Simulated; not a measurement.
# Diamond(111) ending in Li, face by face

A diamond(111) slab of 6 atomic planes whose upper face ends in Li on 50 % of the surface atoms and hydrogen on the rest, and whose lower face ends in hydrogen (a = 2.522 Å in the plane for the 1 × 1 cell; the run's own cell, to which the k-points belong, is 2 × 2). Each panel weighs the states by their share in the outer region on that side and the vacuum beyond, unfolded onto the zone of the 1 × 1 surface cell. Computed with PBE (a plane-wave cutoff of 420 eV and 6 × 6 × 1 k-points). Zero is the highest filled state on the path.

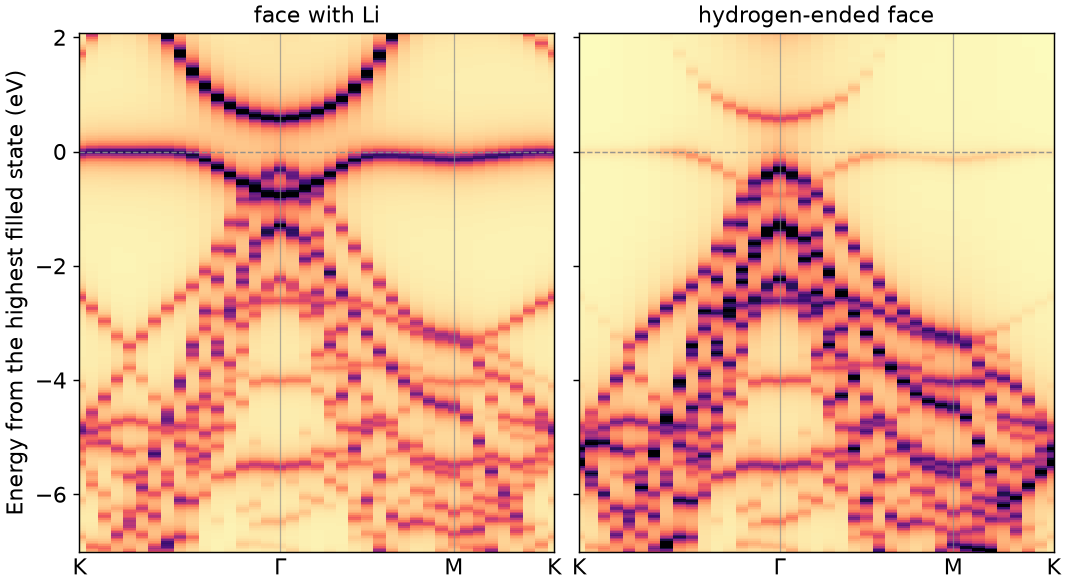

Some levels keep to one side. These, for example, have over 60 % of the weight in the outer layers of one face and under 10 % in those of the other:

```
            held by  point  energy (eV)  share there (%)  share at the other face (%)
       face with Li      Γ        −0.76               89                            4
       face with Li      K        −0.02               71                            1
       face with Li      K        −2.55               70                            1
hydrogen-ended face      K        −5.44               84                            5
```

The region with Li holds two atomic planes of diamond and that of the other face three, so diamond's own bands carry less weight in the former. For comparison, half of the levels shown have more than 19 % of their weight in the outer layers with Li and more than 34 % in those of the other face. In so thin a slab bulk bands appear as separate lines too, which reach both faces. For this picture levels are drawn 120 meV wide (full width at half height); dark means much weight. Each panel has its own colour scale. Spin–orbit coupling is left out.

Measured cost: 2.3 min on 4 threads of Intel Xeon at 2.50GHz (Skylake/Cascade Lake), shared host (SCF, states at listed k-points and DOS, PBE, LiH3C12, 32 atoms, k-mesh 6×6×1, cutoff 420 eV).
